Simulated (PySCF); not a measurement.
# TaCl6−: NMR shieldings

Wanted: NMR shieldings for TaCl6− (`[Cl][Ta-]([Cl])([Cl])([Cl])([Cl])[Cl]`).

Computed with PySCF 2.14.0 and routines of our own; the level stands in each step. Atoms count from 0.

3 further runs of the same task are left out: 3 for a basis unfit for spin-orbit shieldings.

## (1) The system as given

7 atoms, charge -1, multiplicity 1; geometry from: GFN2-xTB.

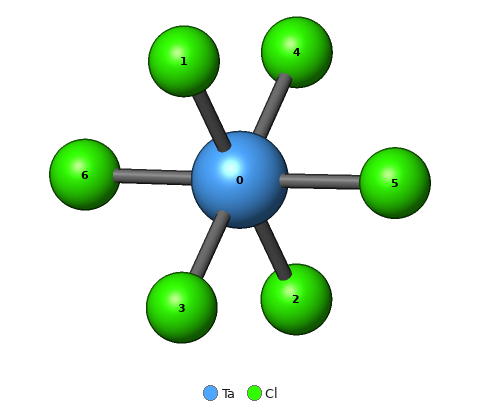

The starting geometry (tantalum blue, chlorine green); sticks join atoms by distance alone.

## (2) NMR shieldings: PBE0/x2c-SVPall-2c Ta:us-x2c-SVPall-2c, spin-free

The job: settings as JSON, then the geometry in Å.

```
{"job": {"xc": "PBE0", "basis": {"default": "x2c-SVPall-2c", "Ta": "us-x2c-SVPall-2c"}, "rel": "sf", "kind": "hnmr"}, "charge": -1, "multiplicity": 1}
Ta     0.000230     0.000150     0.000010
Cl    -0.007370     0.000390     2.357180
Cl     0.030560     0.018810    -2.356860
Cl     2.357080    -0.002360     0.013860
Cl    -2.356700    -0.017070    -0.024130
Cl    -0.019610     2.357100     0.013990
Cl    -0.004190    -2.357010    -0.004050
```

Level: PBE0/x2c-SVPall-2c Ta:us-x2c-SVPall-2c GIAO NMR shielding, spin-free X2C, Gaussian nuclei, gas phase.

Run with:

```console
> OMP_NUM_THREADS=1 python heavy_run.py task.json out
```

This one command runs all jobs of the session in turn.

Log:

```text
spin-free SCF
coarse grid: 46776 points
cycle   1  E = -18372.5352924176  dE = -7.344e-02  |g| = 1.096e+00  |ddm| = 2.913e+01
cycle   2  E = -18369.4677983949  dE =  3.067e+00  |g| = 4.156e+00  |ddm| = 3.985e+00
cycle   3  E = -18372.7950757410  dE = -3.327e+00  |g| = 2.264e-01  |ddm| = 3.021e+00
cycle   4  E = -18372.7986779355  dE = -3.602e-03  |g| = 1.195e-01  |ddm| = 2.747e-01
cycle   5  E = -18372.8021696931  dE = -3.492e-03  |g| = 9.939e-03  |ddm| = 1.174e-01
cycle   6  E = -18372.8021899115  dE = -2.022e-05  |g| = 3.663e-03  |ddm| = 1.265e-02
cycle   7  E = -18372.8021918193  dE = -1.908e-06  |g| = 1.488e-03  |ddm| = 4.392e-03
final grid: 86032 points
cycle   8  E = -18372.8065399691  dE =  2.139e-06  |g| = 3.828e-03  |ddm| = 5.473e-03
cycle   9  E = -18372.8065196370  dE =  2.033e-05  |g| = 1.003e-02  |ddm| = 1.305e-02
cycle  10  E = -18372.8065435483  dE = -2.391e-05  |g| = 2.050e-04  |ddm| = 9.250e-03
cycle  11  E = -18372.8065435546  dE = -6.294e-09  |g| = 1.052e-04  |ddm| = 3.547e-04
cycle  12  E = -18372.8065435573  dE = -2.685e-09  |g| = 3.611e-05  |ddm| = 1.695e-04
converged SCF energy = -18372.8065435573
check of the scalar solution
cycle   1  E = -18372.8065435572  dE = -1.837e+04  |FDS-SDF| = 2.875e+00
cycle   2  E = -18372.8161130068  dE = -9.569e-03  |FDS-SDF| = 7.045e-03
cycle   3  E = -18372.8161131190  dE = -1.123e-07  |FDS-SDF| = 1.362e-03
cycle   4  E = -18372.8161130518  dE =  6.720e-08  |FDS-SDF| = 8.903e-04
cycle   5  E = -18372.8161131863  dE = -1.345e-07  |FDS-SDF| = 2.462e-04
cycle   6  E = -18372.8161132001  dE = -1.379e-08  |FDS-SDF| = 2.477e-05
converged, E = -18372.8161132001

Field gradients (au) and densities at the nuclei (bohr^-3)
atom        Vxx        Vyy        Vzz        centre      nuclear mean
  0 Ta     0.0612     0.0785    -0.1397    1153647.736    1128586.570
  1 Cl    -0.4868    -0.5072     0.9939       3055.954       3055.913
  2 Cl    -0.4865    -0.5075     0.9940       3055.954       3055.913
  3 Cl    -0.4726    -0.5201     0.9927       3055.954       3055.913
  4 Cl    -0.4730    -0.5210     0.9940       3055.954       3055.913
  5 Cl    -0.4773    -0.5161     0.9934       3055.954       3055.913
  6 Cl    -0.4772    -0.5170     0.9942       3055.954       3055.913
without picture change
  0 Ta                          -0.1606                   2961718.165

Core orbital energies (eV)
atom   shell        mean    spread
  0 Ta 1s       -67296.235   0.000
  0 Ta 2s       -11596.438   0.000
  0 Ta 3s        -2672.251   0.000
  0 Ta 4s         -552.419   0.000
  0 Ta 5s          -76.309   0.000
  0 Ta 2p       -10194.485   0.021
  0 Ta 3p        -2251.092   0.027
  0 Ta 4p         -412.871   0.010
  0 Ta 5p          -41.543   0.001
  0 Ta 3d        -1743.582   0.003
  0 Ta 4d         -229.716   0.013
  0 Ta 4f          -27.598   0.008
  1 Cl 1s        -2770.912   0.000
  1 Cl 2s         -256.414   0.000
  1 Cl 3s          -18.844   0.000
  1 Cl 2p         -193.050   0.086
  2 Cl 1s        -2770.912   0.000
  2 Cl 2s         -256.414   0.000
  2 Cl 3s          -18.845   0.000
  2 Cl 2p         -193.050   0.086
  3 Cl 1s        -2770.914   0.000
  3 Cl 2s         -256.416   0.000
  3 Cl 3s          -18.847   0.000
  3 Cl 2p         -193.052   0.086
  4 Cl 1s        -2770.911   0.000
  4 Cl 2s         -256.414   0.000
  4 Cl 3s          -18.844   0.000
  4 Cl 2p         -193.049   0.086
  5 Cl 1s        -2770.913   0.000
  5 Cl 2s         -256.415   0.000
  5 Cl 3s          -18.845   0.000
  5 Cl 2p         -193.051   0.086
  6 Cl 1s        -2770.912   0.000
  6 Cl 2s         -256.414   0.000
  6 Cl 3s          -18.844   0.000
  6 Cl 2p         -193.049   0.086

Shielding tensors (ppm)
atom      isotropic    diamagn.    paramagn.     s11        s22        s33       span
  0 Ta     2259.89     8724.42    -6464.53    2259.41    2260.05    2260.21       0.80
  1 Cl      382.32     1150.18     -767.87     231.67     242.69     672.59     440.92
  2 Cl      382.29     1150.18     -767.90     231.46     242.86     672.54     441.08
  3 Cl      382.14     1150.18     -768.04     224.08     249.83     672.51     448.43
  4 Cl      382.23     1150.18     -767.95     224.20     250.28     672.20     448.00
  5 Cl      382.25     1150.18     -767.93     226.62     247.57     672.57     445.94
  6 Cl      382.29     1150.18     -767.90     226.44     248.09     672.33     445.89
```

Run time: 2.6 min. Hardware: 1 thread of Intel Xeon Platinum 8375C at 2.90GHz, shared host; peak memory 1.4 GiB.

## (3) NMR shieldings: PBE0/x2c-SVPall-2c Ta:us-x2c-SVPall-2c in water, spin-free

The job: settings as JSON, then the geometry in Å.

```
{"job": {"xc": "PBE0", "basis": {"default": "x2c-SVPall-2c", "Ta": "us-x2c-SVPall-2c"}, "rel": "sf", "solvent": "water", "kind": "hnmr"}, "charge": -1, "multiplicity": 1}
Ta     0.000230     0.000150     0.000010
Cl    -0.007370     0.000390     2.357180
Cl     0.030560     0.018810    -2.356860
Cl     2.357080    -0.002360     0.013860
Cl    -2.356700    -0.017070    -0.024130
Cl    -0.019610     2.357100     0.013990
Cl    -0.004190    -2.357010    -0.004050
```

Method: PBE0/x2c-SVPall-2c Ta:us-x2c-SVPall-2c GIAO NMR shielding, spin-free X2C, Gaussian nuclei, IEF-PCM water.

Log:

```text
spin-free SCF
coarse grid: 46776 points
cycle   1  E = -18372.6027234869  dE = -1.400e-01  |g| = 1.095e+00  |ddm| = 2.913e+01
cycle   2  E = -18369.6362013299  dE =  2.967e+00  |g| = 4.085e+00  |ddm| = 3.979e+00
cycle   3  E = -18372.8651429338  dE = -3.229e+00  |g| = 2.251e-01  |ddm| = 2.986e+00
cycle   4  E = -18372.8696103188  dE = -4.467e-03  |g| = 1.078e-01  |ddm| = 2.694e-01
cycle   5  E = -18372.8724028368  dE = -2.793e-03  |g| = 8.482e-03  |ddm| = 1.063e-01
cycle   6  E = -18372.8724190924  dE = -1.626e-05  |g| = 2.350e-03  |ddm| = 1.023e-02
cycle   7  E = -18372.8724195712  dE = -4.788e-07  |g| = 1.364e-03  |ddm| = 2.824e-03
final grid: 86032 points
cycle   8  E = -18372.8767672196  dE =  1.628e-06  |g| = 3.446e-03  |ddm| = 5.150e-03
cycle   9  E = -18372.8767516127  dE =  1.561e-05  |g| = 8.777e-03  |ddm| = 1.180e-02
cycle  10  E = -18372.8767702200  dE = -1.861e-05  |g| = 2.139e-04  |ddm| = 8.210e-03
cycle  11  E = -18372.8767702277  dE = -7.760e-09  |g| = 6.758e-05  |ddm| = 2.783e-04
converged SCF energy = -18372.8767702277
check of the scalar solution
cycle   1  E = -18372.8767702278  dE = -1.837e+04  |FDS-SDF| = 2.875e+00
cycle   2  E = -18372.8863368846  dE = -9.567e-03  |FDS-SDF| = 7.043e-03
cycle   3  E = -18372.8863370211  dE = -1.365e-07  |FDS-SDF| = 1.288e-03
cycle   4  E = -18372.8863369917  dE =  2.939e-08  |FDS-SDF| = 6.709e-04
cycle   5  E = -18372.8863370552  dE = -6.354e-08  |FDS-SDF| = 2.507e-04
cycle   6  E = -18372.8863370693  dE = -1.409e-08  |FDS-SDF| = 2.221e-05
converged, E = -18372.8863370693

Field gradients (au) and densities at the nuclei (bohr^-3)
atom        Vxx        Vyy        Vzz        centre      nuclear mean
  0 Ta     0.0613     0.0785    -0.1398    1153647.932    1128586.762
  1 Cl    -0.4727    -0.4934     0.9660       3055.973       3055.932
  2 Cl    -0.4724    -0.4937     0.9660       3055.973       3055.932
  3 Cl    -0.4583    -0.5065     0.9648       3055.973       3055.932
  4 Cl    -0.4586    -0.5074     0.9660       3055.973       3055.932
  5 Cl    -0.4631    -0.5024     0.9655       3055.973       3055.932
  6 Cl    -0.4629    -0.5033     0.9662       3055.973       3055.932
without picture change
  0 Ta                          -0.1606                   2961718.677

Core orbital energies (eV)
atom   shell        mean    spread
  0 Ta 1s       -67300.073   0.000
  0 Ta 2s       -11600.277   0.000
  0 Ta 3s        -2676.092   0.000
  0 Ta 4s         -556.260   0.000
  0 Ta 5s          -80.154   0.000
  0 Ta 2p       -10198.324   0.021
  0 Ta 3p        -2254.932   0.027
  0 Ta 4p         -416.712   0.010
  0 Ta 5p          -45.391   0.001
  0 Ta 3d        -1747.423   0.003
  0 Ta 4d         -233.557   0.014
  0 Ta 4f          -31.439   0.008
  1 Cl 1s        -2774.778   0.000
  1 Cl 2s         -260.279   0.000
  1 Cl 3s          -22.711   0.000
  1 Cl 2p         -196.914   0.083
  2 Cl 1s        -2774.778   0.000
  2 Cl 2s         -260.279   0.000
  2 Cl 3s          -22.712   0.000
  2 Cl 2p         -196.914   0.083
  3 Cl 1s        -2774.779   0.000
  3 Cl 2s         -260.280   0.000
  3 Cl 3s          -22.713   0.000
  3 Cl 2p         -196.916   0.084
  4 Cl 1s        -2774.777   0.000
  4 Cl 2s         -260.278   0.000
  4 Cl 3s          -22.711   0.000
  4 Cl 2p         -196.914   0.084
  5 Cl 1s        -2774.779   0.000
  5 Cl 2s         -260.280   0.000
  5 Cl 3s          -22.712   0.000
  5 Cl 2p         -196.915   0.084
  6 Cl 1s        -2774.777   0.000
  6 Cl 2s         -260.278   0.000
  6 Cl 3s          -22.711   0.000
  6 Cl 2p         -196.914   0.084

Shielding tensors (ppm)
atom      isotropic    diamagn.    paramagn.     s11        s22        s33       span
  0 Ta     2228.40     8724.71    -6496.31    2227.92    2228.56    2228.74       0.82
  1 Cl      381.86     1150.09     -768.23     232.58     243.88     669.12     436.54
  2 Cl      381.88     1150.09     -768.21     232.44     244.13     669.09     436.65
  3 Cl      381.57     1150.09     -768.52     224.65     251.06     668.99     444.34
  4 Cl      381.90     1150.09     -768.19     225.09     251.83     668.78     443.69
  5 Cl      381.77     1150.09     -768.32     227.38     248.85     669.08     441.70
  6 Cl      381.90     1150.09     -768.19     227.30     249.50     668.89     441.59
```

Run time: 2.5 min. Hardware: 1 thread of Intel Xeon Platinum 8375C at 2.90GHz, shared host; peak memory 1.4 GiB.

## (4) NMR shieldings: PBE0/x2c-SVPall-2c Ta:us-x2c-SVPall-2c in dichloromethane, spin-free

The job: settings as JSON, then the geometry in Å.

```
{"job": {"xc": "PBE0", "basis": {"default": "x2c-SVPall-2c", "Ta": "us-x2c-SVPall-2c"}, "rel": "sf", "solvent": "dichloromethane", "kind": "hnmr"}, "charge": -1, "multiplicity": 1}
Ta     0.000230     0.000150     0.000010
Cl    -0.007370     0.000390     2.357180
Cl     0.030560     0.018810    -2.356860
Cl     2.357080    -0.002360     0.013860
Cl    -2.356700    -0.017070    -0.024130
Cl    -0.019610     2.357100     0.013990
Cl    -0.004190    -2.357010    -0.004050
```

Level: PBE0/x2c-SVPall-2c Ta:us-x2c-SVPall-2c GIAO NMR shielding, spin-free X2C, Gaussian nuclei, IEF-PCM dichloromethane.

Log:

```text
spin-free SCF
coarse grid: 46776 points
cycle   1  E = -18372.5958934035  dE = -1.333e-01  |g| = 1.095e+00  |ddm| = 2.913e+01
cycle   2  E = -18369.6048344890  dE =  2.991e+00  |g| = 4.102e+00  |ddm| = 3.982e+00
cycle   3  E = -18372.8578927514  dE = -3.253e+00  |g| = 2.254e-01  |ddm| = 2.994e+00
cycle   4  E = -18372.8622087759  dE = -4.316e-03  |g| = 1.098e-01  |ddm| = 2.703e-01
cycle   5  E = -18372.8651177066  dE = -2.909e-03  |g| = 8.659e-03  |ddm| = 1.082e-01
cycle   6  E = -18372.8651343893  dE = -1.668e-05  |g| = 2.581e-03  |ddm| = 1.051e-02
cycle   7  E = -18372.8651350484  dE = -6.591e-07  |g| = 1.422e-03  |ddm| = 3.169e-03
final grid: 86032 points
cycle   8  E = -18372.8694826248  dE =  1.872e-06  |g| = 3.612e-03  |ddm| = 5.333e-03
cycle   9  E = -18372.8694652211  dE =  1.740e-05  |g| = 9.266e-03  |ddm| = 1.237e-02
cycle  10  E = -18372.8694859060  dE = -2.068e-05  |g| = 2.134e-04  |ddm| = 8.637e-03
cycle  11  E = -18372.8694859139  dE = -7.858e-09  |g| = 6.607e-05  |ddm| = 2.758e-04
converged SCF energy = -18372.8694859139
check of the scalar solution
cycle   1  E = -18372.8694859140  dE = -1.837e+04  |FDS-SDF| = 2.875e+00
cycle   2  E = -18372.8790532040  dE = -9.567e-03  |FDS-SDF| = 7.044e-03
cycle   3  E = -18372.8790533397  dE = -1.356e-07  |FDS-SDF| = 1.291e-03
cycle   4  E = -18372.8790533076  dE =  3.208e-08  |FDS-SDF| = 6.836e-04
cycle   5  E = -18372.8790533750  dE = -6.737e-08  |FDS-SDF| = 2.536e-04
cycle   6  E = -18372.8790533893  dE = -1.435e-08  |FDS-SDF| = 2.286e-05
converged, E = -18372.8790533893

Field gradients (au) and densities at the nuclei (bohr^-3)
atom        Vxx        Vyy        Vzz        centre      nuclear mean
  0 Ta     0.0613     0.0785    -0.1398    1153647.896    1128586.727
  1 Cl    -0.4752    -0.4958     0.9711       3055.969       3055.928
  2 Cl    -0.4749    -0.4961     0.9710       3055.969       3055.928
  3 Cl    -0.4609    -0.5089     0.9698       3055.969       3055.928
  4 Cl    -0.4612    -0.5098     0.9710       3055.969       3055.928
  5 Cl    -0.4657    -0.5048     0.9704       3055.969       3055.928
  6 Cl    -0.4655    -0.5058     0.9712       3055.969       3055.928
without picture change
  0 Ta                          -0.1606                   2961718.583

Core orbital energies (eV)
atom   shell        mean    spread
  0 Ta 1s       -67299.676   0.000
  0 Ta 2s       -11599.880   0.000
  0 Ta 3s        -2675.694   0.000
  0 Ta 4s         -555.863   0.000
  0 Ta 5s          -79.756   0.000
  0 Ta 2p       -10197.927   0.021
  0 Ta 3p        -2254.535   0.027
  0 Ta 4p         -416.314   0.010
  0 Ta 5p          -44.992   0.001
  0 Ta 3d        -1747.025   0.003
  0 Ta 4d         -233.160   0.014
  0 Ta 4f          -31.042   0.008
  1 Cl 1s        -2774.376   0.000
  1 Cl 2s         -259.877   0.000
  1 Cl 3s          -22.309   0.000
  1 Cl 2p         -196.512   0.084
  2 Cl 1s        -2774.376   0.000
  2 Cl 2s         -259.877   0.000
  2 Cl 3s          -22.309   0.000
  2 Cl 2p         -196.512   0.084
  3 Cl 1s        -2774.377   0.000
  3 Cl 2s         -259.878   0.000
  3 Cl 3s          -22.311   0.000
  3 Cl 2p         -196.514   0.084
  4 Cl 1s        -2774.375   0.000
  4 Cl 2s         -259.876   0.000
  4 Cl 3s          -22.309   0.000
  4 Cl 2p         -196.512   0.084
  5 Cl 1s        -2774.376   0.000
  5 Cl 2s         -259.878   0.000
  5 Cl 3s          -22.310   0.000
  5 Cl 2p         -196.513   0.084
  6 Cl 1s        -2774.375   0.000
  6 Cl 2s         -259.876   0.000
  6 Cl 3s          -22.309   0.000
  6 Cl 2p         -196.511   0.084

Shielding tensors (ppm)
atom      isotropic    diamagn.    paramagn.     s11        s22        s33       span
  0 Ta     2233.74     8724.66    -6490.92    2233.25    2233.89    2234.07       0.82
  1 Cl      382.09     1150.10     -768.01     232.52     243.79     669.97     437.44
  2 Cl      382.19     1150.10     -767.91     232.49     244.14     669.95     437.46
  3 Cl      381.84     1150.11     -768.27     224.67     250.99     669.85     445.19
  4 Cl      382.17     1150.10     -767.93     225.11     251.77     669.63     444.52
  5 Cl      382.06     1150.10     -768.04     227.42     248.83     669.94     442.52
  6 Cl      382.13     1150.10     -767.97     227.27     249.40     669.73     442.47
```

Wall time 2.7 min (1 thread of Intel Xeon Platinum 8375C at 2.90GHz, shared host); peak memory 1.5 GiB.

## (5) Shieldings side by side

```tsv
run	Ta0	Cl3	Cl5	Cl1	Cl2	Cl6	Cl4	time
step 2, PBE0/x2c-SVPall-2c Ta:us-x2c-SVPall-2c, spin-free	2259.9	382.1	382.3	382.3	382.3	382.3	382.2	2.6 min
step 3, PBE0/x2c-SVPall-2c Ta:us-x2c-SVPall-2c in water, spin-free	2228.4	381.6	381.8	381.9	381.9	381.9	381.9	2.5 min
step 4, PBE0/x2c-SVPall-2c Ta:us-x2c-SVPall-2c in dichloromethane, spin-free	2233.7	381.8	382.1	382.1	382.2	382.1	382.2	2.7 min
```

## (6) Summary of results

```
                                                                                 quantity                                                                             value
                   shieldings (step 2, PBE0/x2c-SVPall-2c Ta:us-x2c-SVPall-2c, spin-free)  Ta0 2259.9, Cl1 382.3, Cl2 382.3, Cl3 382.1, Cl4 382.2, Cl5 382.3, Cl6 382.3 ppm
          shieldings (step 3, PBE0/x2c-SVPall-2c Ta:us-x2c-SVPall-2c in water, spin-free)  Ta0 2228.4, Cl1 381.9, Cl2 381.9, Cl3 381.6, Cl4 381.9, Cl5 381.8, Cl6 381.9 ppm
shieldings (step 4, PBE0/x2c-SVPall-2c Ta:us-x2c-SVPall-2c in dichloromethane, spin-free)  Ta0 2233.7, Cl1 382.1, Cl2 382.2, Cl3 381.8, Cl4 382.2, Cl5 382.1, Cl6 382.1 ppm
```

In words: A continuum can't give the shift that close solvent molecules cause at an ion. Ta0 moves most between the runs, by 31 ppm; the labels say what changes from run to run. No run holds spin-orbit coupling, which is large for shieldings at and beside heavy atoms. The geometry comes from tight binding, which is rough for metal atoms, and these values hang on it.
